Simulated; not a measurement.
# Stack of 2H-MoSe2 under 2H-VSSe, unshifted in a perpendicular field, part 2 of 4

Aim: how the stack of 2H-MoSe2 under 2H-VSSe, unshifted screens a field along its normal, and what the field does to its bands. A positive field points along +c.

Plane-wave DFT, PBE-D3(BJ), built-in PAW (the session's first sound run).

So far: The starting structure; Relaxation.

**2. Relaxation (continued)**

Site moment by atom:

| atom | site moment (μB) |
| --- | --- |
| Se1 | 0.000 |
| Mo2 | -0.001 |
| Se3 | 0.000 |
| Se4 | -0.051 |
| V5 | 0.754 |
| S6 | -0.006 |

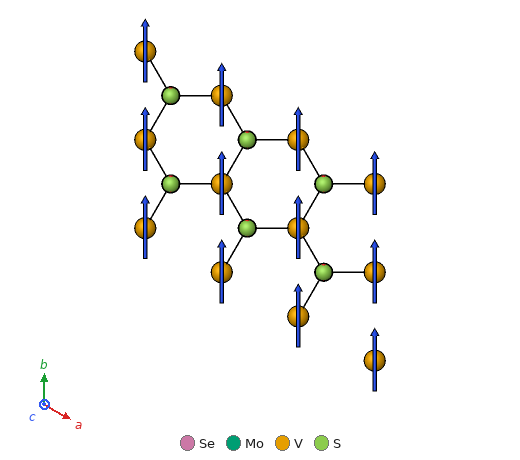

Site moment as arrows, the longest 0.754 μB. Up and down stand for the sign. Arrows give size and sign along the axis of quantisation, drawn up and down the page. Each arrow also spans its atom, so small moments look longer than they are. The two directions have two colours. Bonds to atoms that aren't drawn are left out. 3×2×1 cells are drawn. Some periodic images of atoms are drawn too.

The lattice constant a goes from 3.285 to 3.250 Å.

**3. Atoms held, field 0**

A sawtooth potential applies the field, turning back in the middle of the vacuum. With the dipole correction the typed value is the field outside the slab. The induced dipole is small, so the SCF threshold is tight.

The cell differs from the one that the last finished run ended in (c 50.997 → 28.081 Å).

File input.yaml:

```yaml
crystal:
  lattice:
    - [3.2497753414, 0.0, 0.0]
    - [-1.6248876707, 2.8143880022, 0.0]
    - [0.0, 0.0, 28.0806164524]
  atoms:
    - { symbol: Se, position: [0.3333333333, 0.6666666667, 0.3205057843] }
    - { symbol: Mo, position: [0.0, 0.0, 0.3805671878] }
    - { symbol: Se, position: [0.3333333333, 0.6666666667, 0.4406114238] }
    - { symbol: Se, position: [0.3333333333, 0.6666666667, 0.5702826368], spin: -0.05 }
    - { symbol: V, position: [0.0, 0.0, 0.6290626368], spin: 0.75 }
    - { symbol: S, position: [0.3333333333, 0.6666666667, 0.6794942157], spin: -0.01 }
magnetization:
  spin_polarized: true
kpoints:
  mp_grid: { grid: [18, 18, 1] }
  band_path:
    path: [[0, 0, 0], [0.5, 0, 0], [0.33333333, 0.33333333, 0], [0, 0, 0]]
    npoints: 16
hamiltonian:
  xc: pbe
  dispersion: d3bj
scf:
  occupations: { method: fermi_dirac, width: 0.02585 }
  convergence: { dr2_threshold: 1.0e-10 }
efield:
  axis: 3
  dipole_correction: true
  ramp_position: 0.97
  ramp_width: 0.06
  amplitude: 0
output:
  dos: { projected: true, e_range: [-6, 5] }
  bader: true
  write_potential: true
  write_density: true
  volumetric_format: npy
  elf: true
```

Command:

```sh
$ dft run input.yaml --threads 4 --pin off --max-ram 12288MiB --backend cpu --events-out ev --progress --plain --runs-dir out
```

Numbers of over 12 decimals in the logs are rounded to 6 here.

The log of the run:

```text
[...]
Crystal: 6 atoms, lattice volume = 256.829 Å³
Basis set: ecut = 420 eV, 5109 PW (Γ)
Bands: 50, of which v1, the nominal top of the filled ones, is band 41 counted from 1 (40 counted from 0)
Symmetry: 6 space group operations
k-points: 37 of 324 (time reversal used)
[...]
Starting moments: Σ|m| = 0.81 μB on 3 of 6 sites
[...]
SCF iter   1: F=—  HF=-25184.374909 eV  |F-HF|=—  |Δ(HF+E_count)|=         —  Δρ=2.31e-2 (↑2.31e-2 ↓1.96e-2)  dr2=7.41e0  dr2_m=1.32e-1  M=0.303 μB ∫|m|=0.369 μB  β_m=0.53  ethr=3.10e-3  p=0.000 e·Å  D=2.42e-6 V/Å  ΔV_dip=-0.00 eV  dr2_dipole=3.68e-1  V_vac-E_F(+/−)=6.10/6.10 eV  ⟨swp⟩=9.2  Hψ=15801  notcnv=0  defer=1
[...]
efield: sawtooth ramp at fractional position 0.9700 (set: `efield.ramp_position`, or a place that a band, a saddle search or an elastic batch's reference lends), width 0.0600; the density the first Hamiltonian is built on has a dipole p = 0.000 e·Å; the dipole correction subtracts the counter field D = 2.42e-6 V/Å, which shifts the + side's vacuum level by -0.00 eV against the − side's; the planar-averaged density in the ramp window peaks in size at 1.3e-5 e/Å³
[...]
SCF iter   2: F=—  HF=-25183.801248 eV  |F-HF|=—  |Δ(HF+E_count)|=   5.74e-1  Δρ=1.10e-2 (↑1.10e-2 ↓9.76e-3)  dr2=1.42e0  dr2_m=1.70e-2  M=0.376 μB ∫|m|=0.421 μB  β_m=0.41  ethr=3.10e-3  p=0.008 e·Å  D=5.90e-3 V/Å  ΔV_dip=-0.17 eV  dr2_dipole=1.43e-1  V_vac-E_F(+/−)=5.70/5.87 eV  ⟨swp⟩=2.1  Hψ=6050  notcnv=0  defer=103
density mixer auto → msr1: a metal under ldos (density of states about μ 0.88 of a free-electron gas's, 38 screened modes)
SCF iter   3: F=—  HF=-25184.180971 eV  |F-HF|=—  |Δ(HF+E_count)|=   3.80e-1  Δρ=5.70e-3 (↑4.22e-3 ↓5.70e-3)  dr2=1.23e-1  dr2_m=2.36e-2  M=0.577 μB ∫|m|=0.640 μB  β_m=0.53  ethr=1.76e-3  p=-0.016 e·Å  D=-1.15e-2 V/Å  ΔV_dip=0.32 eV  dr2_dipole=3.78e-3  V_vac-E_F(+/−)=5.55/5.23 eV  ⟨swp⟩=2.0  Hψ=5269  notcnv=0  defer=103
[...]
SCF iter  18: F=-25184.323033 eV  HF=-25184.323033 eV  |F-HF|=1.46e-11  |Δ(HF+E_count)|=  1.06e-10  Δρ=4.14e-8 (↑4.14e-8 ↓3.54e-8)  dr2=2.11e-11  dr2_m=1.65e-12  M=0.938 μB ∫|m|=1.168 μB  ethr=1.00e-12  p=-0.029 e·Å  D=-2.07e-2 V/Å  ΔV_dip=0.58 eV  dr2_dipole=1.00e-13  V_vac-E_F(+/−)=5.78/5.20 eV  ⟨swp⟩=11.9  Hψ=12864  notcnv=0
SCF 1 converged in 18 iterations: F = -25184.323033 eV  dr2 = 2.11e-11
[...]
NSCF: frozen V_eff on 49 k-points
efield: sawtooth ramp at fractional position 0.9700 (kept from the solve that this one continues, or follows in the run), width 0.0600; the density the first Hamiltonian is built on has a dipole p = -0.029 e·Å; the dipole correction subtracts the counter field D = -2.07e-2 V/Å, which shifts the + side's vacuum level by +0.58 eV against the − side's; the planar-averaged density in the ramp window peaks in size at 1.3e-5 e/Å³
SCF converged after 18 iterations
Magnetization: 0.9379 μB (40.9690 up, 40.0310 down)
Absolute magnetization: 1.1636 μB (∫|ρ↑−ρ↓|, with the PAW one-centre terms)
[...]
Per-site moments (μB) at R_I (Å): [(8.923164803676184e-5, 1.040681), (-0.00078377, 1.040548), (-0.000130098, 1.040548), (-0.053481, 1.030817), (0.781755, 0.969667), (-0.00489228, 0.969667)]
Free energy (F): -25184.323033 eV
[...]
Internal energy: -25184.320343 eV  (E = F + TS)
E sigma→0 (E₀):  -25184.321688 eV
Entropy (-TS):   -0.002690 eV (-0.448 meV/atom)
Fermi energy:    1.990942 eV
Dipole field:    D = -0.020668 V/Å  (p = -0.029334 e·Å, saw-weighted, corrected)
Work function:   Φ+ = 5.7792 eV   Φ− = 5.1988 eV
Levels:          The Fermi level and band energies are counted from a zero that moves with the ramp; work functions are not
[...]
--- Band table (eV; the first three rows and the last of 74) ---
  k-point 0 ↑: bands = [... 37 lower, 1.0349, 1.0349, 1.5865, 2.0527, 4.4338, 4.4338, 4.6907, 4.6907, ... 5 higher]
  k-point 1 ↑: bands = [... 37 lower, 0.9871, 1.0614, 1.5952, 2.0308, 4.3316, 4.4440, 4.4813, 4.6505, ... 5 higher]
  k-point 2 ↑: bands = [... 37 lower, 0.8648, 1.1381, 1.5834, 1.9527, 4.0006, 4.1504, 4.3465, 4.4767, ... 5 higher]
  k-point 36 ↓: bands = [... 37 lower, -0.3425, 0.6155, 1.9501, 2.6187, 3.6123, 3.6820, 4.3135, 4.5603, ... 5 higher]
--- Bader charges: 6 sites ---
  site symbol  charge [e]  shift [e]    m [muB]
     0     Se     -0.4803     0.0005     0.0001
     1     Mo      0.9607     0.0011    -0.0010
     2     Se     -0.4768     0.0005    -0.0005
     3     Se     -0.5914     0.0006    -0.0348
     4      V      1.3446     0.0017     0.9077
     5      S     -0.7568     0.0012     0.0664
  estimated error of the sums over rays = 8.4e-4 e
```

Wall time 55 s (4 threads of Intel Xeon Platinum 8488C (Sapphire Rapids), shared host); peak memory 1.4 GiB; 3.5 min of CPU time.

This step gave:

- energy at zero smearing: -25184.3217 eV
- total moment: 0.9379 μB
- site moments: 8.92e-5, -7.84e-4, -1.30e-4, -0.05348, 0.7818, -0.004892 μB
- work function, upper face: 5.779 eV
- work function, lower face: 5.199 eV
- dipole along the normal: -0.02933 e·Å
- step between the vacuum levels: 0.5804 eV

Running mean over a fixed 2.8 Å (it still follows the layers) of the planar mean; the ramp of the sawtooth is left out. Table of electron's electrostatic potential energy less the Fermi level by z:

| z (Å) | electron's electrostatic potential energy less the Fermi level (eV) |
| --- | --- |
| 4 | 5.20 |
| 6 | 5.14 |
| 8 | 0.616 |
| 10 | -9.29 |
| 12 | -6.69 |
| 14 | 1.86 |
| 16 | -3.20 |
| 18 | -7.24 |
| 20 | 0.295 |
| 22 | 5.73 |
| 24 | 5.78 |

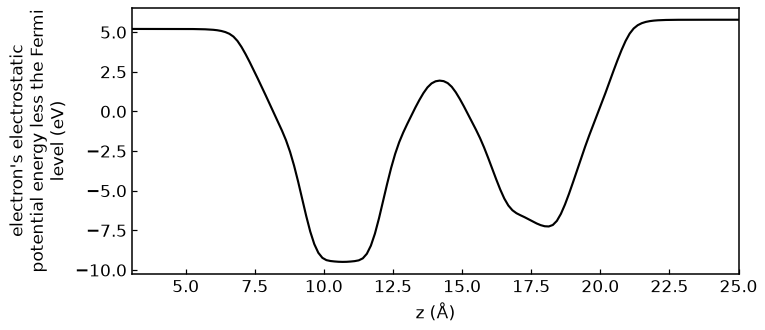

Electron's electrostatic potential energy less the Fermi level against z.

The density of states has structure finer than the step of the table below, so its rows give means over 0.5 eV, whole bins alone (the curve runs from -6 to 1.99 eV). Peaks (eV: height): total -5.01: 9.38, -3.99: 9.27, -3.63: 7.37, -3.52: 7.74, -1.37: 9.93, -0.40: 8.13, 1.86: 9.13; up -5.01: 4.70, -3.63: 4.71, -2.20: 4.86, -1.45: 4.96, -0.57: 5.25, -0.40: 6.26, 1.20: 6.33; down -5.01: 4.68, -3.99: 4.71, -3.52: 5.38, -1.37: 6.12, -1.01: 4.82, 1.88: 5.61, 1.97: 7.30.

Density of states against energy, zero at the Fermi level; means over each step; values in states/eV a cell:

| energy (eV) | total | up | down |
| --- | --- | --- | --- |
| -5.5 | 2.27 | 1.23 | 1.04 |
| -5.0 | 5.70 | 2.88 | 2.82 |
| -4.5 | 3.79 | 1.83 | 1.96 |
| -4.0 | 4.74 | 2.48 | 2.26 |
| -3.5 | 4.86 | 2.42 | 2.44 |
| -3.0 | 5.15 | 2.62 | 2.53 |
| -2.5 | 4.80 | 2.47 | 2.33 |
| -2.0 | 5.49 | 2.62 | 2.87 |
| -1.5 | 6.31 | 3.45 | 2.86 |
| -1.0 | 5.22 | 2.30 | 2.92 |
| -0.5 | 5.06 | 3.28 | 1.77 |
| 0.0 | 1.46 | 0.442 | 1.02 |
| 0.5 | 1.10 | 0.108 | 0.989 |
| 1.0 | 2.09 | 1.93 | 0.161 |
| 1.5 | 2.75 | 1.82 | 0.934 |

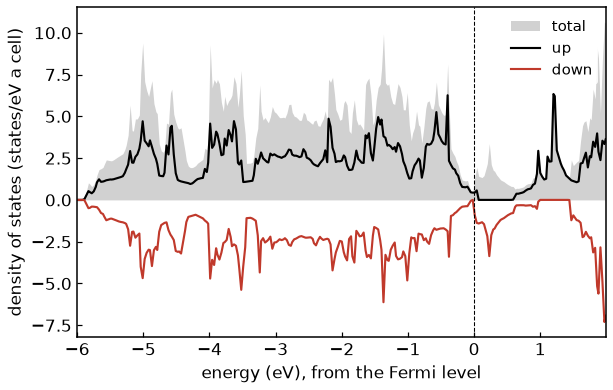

Density of states against energy. Down spins are drawn negative.

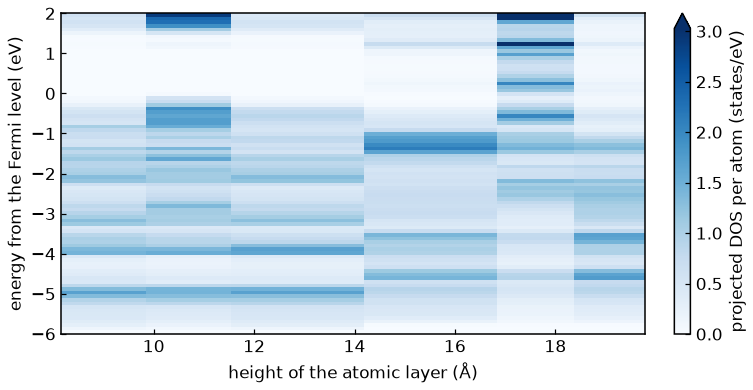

Projected DOS per atom over height of the atomic layer and energy from the Fermi level. Layers: Se Mo Se Se V S from below.

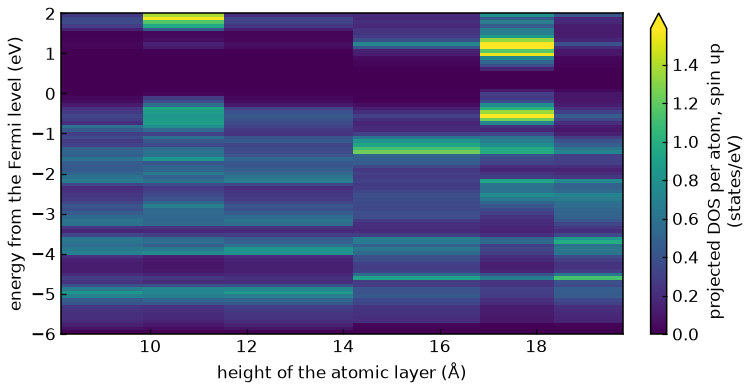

Projected DOS per atom, spin up over height of the atomic layer and energy from the Fermi level. Layers: Se Mo Se Se V S from below.

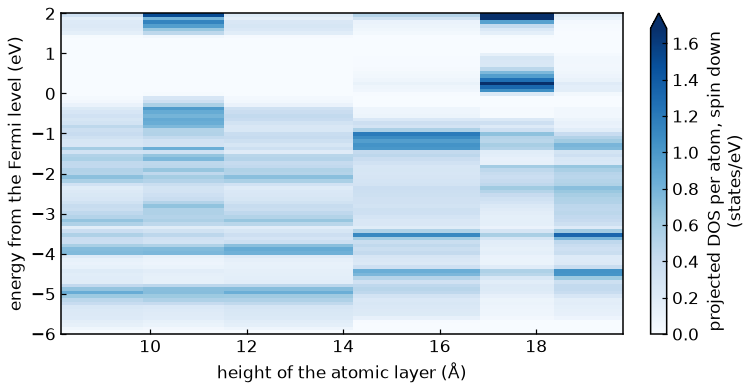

Projected DOS per atom, spin down over height of the atomic layer and energy from the Fermi level. Layers: Se Mo Se Se V S from below.

Deep bands are left out, so band numbers here count from the lowest band kept and differ from the log's. Electronic bands along the path, in eV, zero at the Fermi level; # counts the bands kept:

| point | up #12 | up #13 | up #14 | up #15 | down #11 | down #12 | down #13 | down #14 |
| --- | --- | --- | --- | --- | --- | --- | --- | --- |
| Γ | -0.96 | -0.40 | 0.06 | 2.44 | -0.60 | -0.60 | -0.40 | 0.97 |
| M | -0.81 | -0.72 | -0.56 | 0.96 | -0.91 | -0.76 | -0.56 | 0.02 |
| K | -1.54 | -0.20 | -0.04 | 0.59 | -2.33 | -1.38 | -0.04 | 0.63 |
| Γ | -0.96 | -0.40 | 0.06 | 2.44 | -0.60 | -0.60 | -0.40 | 0.97 |

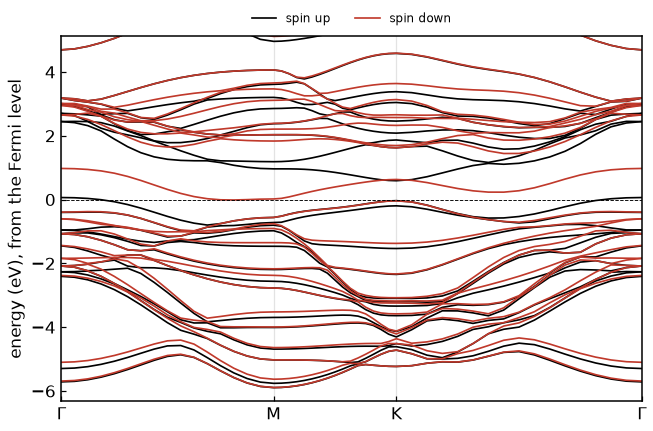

Electronic bands along the path; the two colours are the two spins.

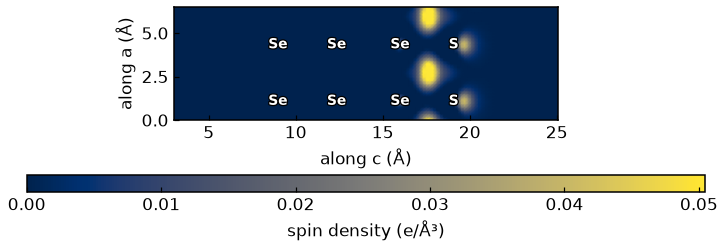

Spin density in the ca plane at fractional y = 0.667, with atoms of Se and S within 0.2 Å of it. The far vacuum is left out of the map.

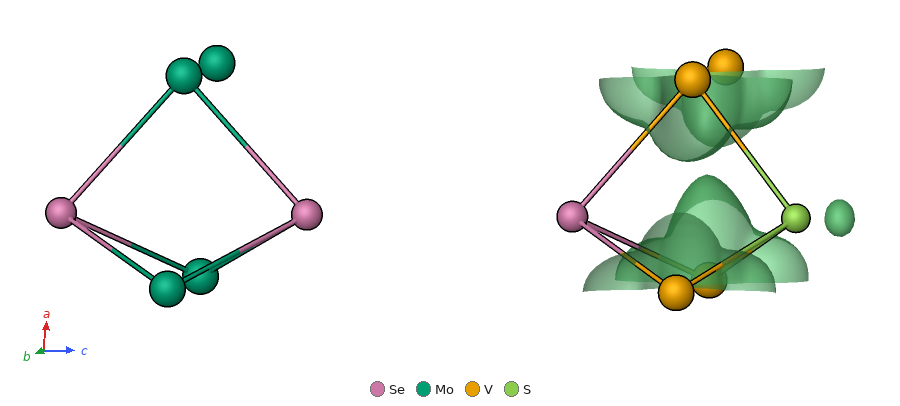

Surface of spin density = 0.034 e/Å³, which holds about 70 % of the integral of its size. Bonds to atoms that aren't drawn are left out.

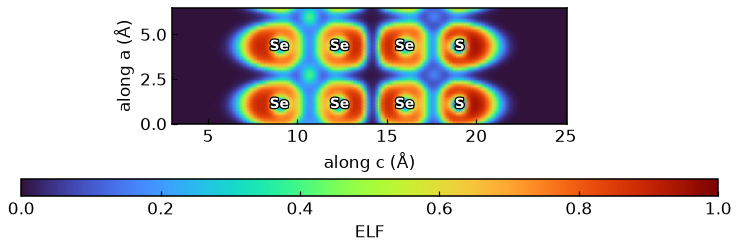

ELF in the ca plane at fractional y = 0.667, with atoms of Se and S within 0.2 Å of it. It is the smooth field of the valence electrons, not physical close to the nuclei. The far vacuum is left out of the map.

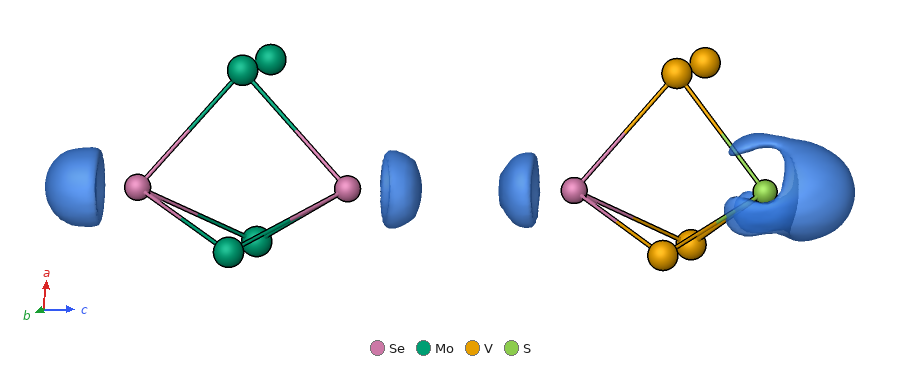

Surface of ELF = 0.85. Bonds to atoms that aren't drawn are left out.

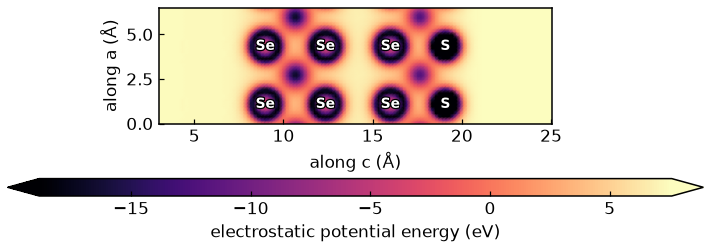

Electrostatic potential energy in the ca plane at fractional y = 0.667, with atoms of Se and S within 0.2 Å of it. With pseudopotentials it is smooth inside the atoms' cores, unlike the true potential. The far vacuum is left out of the map.

The work function of the upper face is 5.78 eV.

**4. Atoms held, field 0.05 V/Å**

input.yaml, as its differences from that of step 3:

```diff
@@ -30,6 +30,4 @@
   ramp_width: 0.06
-  amplitude: 0
+  amplitude: 0.05
 output:
-  dos: { projected: true, e_range: [-6, 5] }
-  bader: true
   write_potential: true
@@ -37,2 +35 @@
   volumetric_format: npy
-  elf: true
```

The log of the run:

```text
[...]
Crystal: 6 atoms, lattice volume = 256.829 Å³
Basis set: ecut = 420 eV, 5109 PW (Γ)
Bands: 50, of which v1, the nominal top of the filled ones, is band 41 counted from 1 (40 counted from 0)
Symmetry: 6 space group operations
k-points: 37 of 324 (time reversal used)
[...]
Starting moments: Σ|m| = 0.81 μB on 3 of 6 sites
[...]
k-point 0 ↑: bands = [... 37 lower, 1.0434, 1.0434, 1.5777, 2.0635, 4.4438, 4.4438, 4.6985, 4.6985, ... 5 higher]
  k-point 1 ↑: bands = [... 37 lower, 0.9957, 1.0601, 1.5873, 2.0415, 4.3417, 4.4542, 4.4892, 4.6582, ... 5 higher]
  k-point 2 ↑: bands = [... 37 lower, 0.8732, 1.1289, 1.5770, 1.9636, 4.0076, 4.1612, 4.3561, 4.4620, ... 5 higher]
  k-point 36 ↓: bands = [... 37 lower, -0.3535, 0.6247, 1.9393, 2.6273, 3.6014, 3.6897, 4.3088, 4.5618, ... 5 higher]
[key lines of the parts left out:]
SCF converged after 20 iterations
Magnetization: 0.9377 μB (40.9689 up, 40.0311 down)
Free energy (F): -25184.322318 eV
Fermi energy:    1.999529 eV
Dipole field:    D = 0.000478 V/Å  (p = 0.000679 e·Å, saw-weighted, corrected)
```

Wall time 43 s (4 threads); peak memory 1.4 GiB.

The dipole is 6.8e-4 e·Å, 0.0300 e·Å from its value without field.

**5. Single point, field -0.05 V/Å**

input.yaml, as its differences from that of step 4:

```diff
@@ -30,3 +30,3 @@
   ramp_width: 0.06
-  amplitude: 0.05
+  amplitude: -0.05
 output:
```

The log of the run:

```text
[...]
Crystal: 6 atoms, lattice volume = 256.829 Å³
Basis set: ecut = 420 eV, 5109 PW (Γ)
Bands: 50, of which v1, the nominal top of the filled ones, is band 41 counted from 1 (40 counted from 0)
Symmetry: 6 space group operations
k-points: 37 of 324 (time reversal used)
[...]
Starting moments: Σ|m| = 0.81 μB on 3 of 6 sites
[...]
k-point 0 ↑: bands = [... 37 lower, 1.0288, 1.0288, 1.5935, 2.0443, 4.4262, 4.4262, 4.6851, 4.6851, ... 5 higher]
  k-point 1 ↑: bands = [... 37 lower, 0.9811, 1.0640, 1.6014, 2.0224, 4.3240, 4.4363, 4.4756, 4.6450, ... 5 higher]
  k-point 2 ↑: bands = [... 37 lower, 0.8587, 1.1460, 1.5885, 1.9443, 3.9955, 4.1420, 4.3393, 4.4885, ... 5 higher]
  k-point 36 ↓: bands = [... 37 lower, -0.3337, 0.6084, 1.9581, 2.6124, 3.6204, 3.6768, 4.3168, 4.5601, ... 5 higher]
[key lines of the parts left out:]
SCF converged after 18 iterations
Magnetization: 0.9380 μB (40.9690 up, 40.0310 down)
Free energy (F): -25184.325256 eV
Fermi energy:    1.984969 eV
Dipole field:    D = -0.041996 V/Å  (p = -0.059606 e·Å, saw-weighted, corrected)
```

Wall time 42 s (4 threads); peak memory 1.4 GiB; 2.7 min of CPU time.

The dipole is -0.0596 e·Å, -0.0303 e·Å from its value without field.

**6. Single point, field 0.1 V/Å**

input.yaml, as its differences from that of step 5:

```diff
@@ -28,5 +28,5 @@
   dipole_correction: true
-  ramp_position: 0.97
-  ramp_width: 0.06
-  amplitude: -0.05
+  ramp_position: 0.9555
+  ramp_width: 0.0837
+  amplitude: 0.1
 output:
```

The log of the run:

```text
[...]
Crystal: 6 atoms, lattice volume = 256.829 Å³
Basis set: ecut = 420 eV, 5109 PW (Γ)
Bands: 50, of which v1, the nominal top of the filled ones, is band 41 counted from 1 (40 counted from 0)
Symmetry: 6 space group operations
k-points: 37 of 324 (time reversal used)
[...]
Starting moments: Σ|m| = 0.81 μB on 3 of 6 sites
[...]
k-point 0 ↑: bands = [... 37 lower, 1.0626, 1.0626, 1.5712, 2.0846, 4.4646, 4.4646, 4.7163, 4.7163, ... 5 higher]
  k-point 1 ↑: bands = [... 37 lower, 1.0148, 1.0676, 1.5822, 2.0627, 4.3624, 4.4751, 4.5070, 4.6761, ... 5 higher]
  k-point 2 ↑: bands = [... 37 lower, 0.8924, 1.1234, 1.5739, 1.9849, 4.0244, 4.1827, 4.3762, 4.4482, ... 5 higher]
  k-point 36 ↓: bands = [... 37 lower, -0.3625, 0.6437, 1.9293, 2.6464, 3.5914, 3.7080, 4.3072, 4.5718, ... 5 higher]
[key lines of the parts left out:]
SCF converged after 21 iterations
Magnetization: 0.9374 μB (40.9687 up, 40.0313 down)
Free energy (F): -25184.323093 eV
Fermi energy:    2.019053 eV
Dipole field:    D = 0.021276 V/Å  (p = 0.030198 e·Å, saw-weighted, corrected)
```

The job ended after 48 s (4 threads; peak memory 1.4 GiB; 3.1 min of CPU time).

The dipole is 0.0302 e·Å, 0.0595 e·Å from its value without field.

(Continued in part 3 of 4.)

[Logs are printed without paths, hosts, clocks, repeated set-up lines and the standing remarks that a program may print on its own settings, such as how far it seeks lower states.]

[Hosts, paths, dates, database ids (printed as entryN), source tags and the programs' standing remarks are cut or masked in the printed files.]

[Maps of the electrostatic potential energy from the program leave out the sawtooth potential of an applied field or a dipole correction, so their vacuum need not be flat; planar profiles and work functions include it.]
